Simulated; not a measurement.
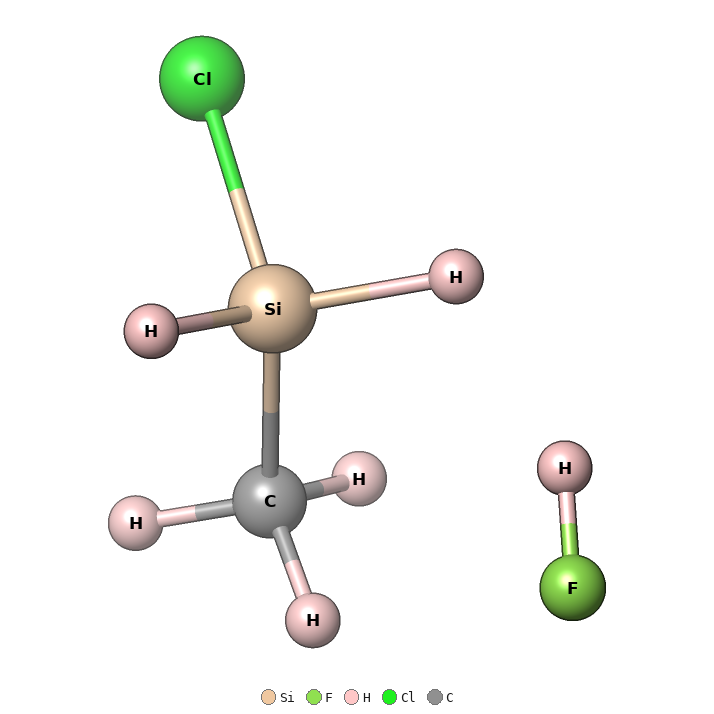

Distant atoms are faded towards the background colour. The computed structure is the end point of a PBE0-D4/def2-TZVP optimisation.

Which symmetry elements does this geometry have?

Answer. It has no symmetry element but the identity, so the point group is C1. The group has 1 operation. The geometry is chiral, and symmetry allows a dipole moment.

Time and hardware: the PBE0-D4/def2-TZVP run behind this (10 atoms in its input) took 2.9 min (wall time) on 3 threads of Intel Xeon at 2.3 GHz. The host was shared with other jobs. The program was a development build.
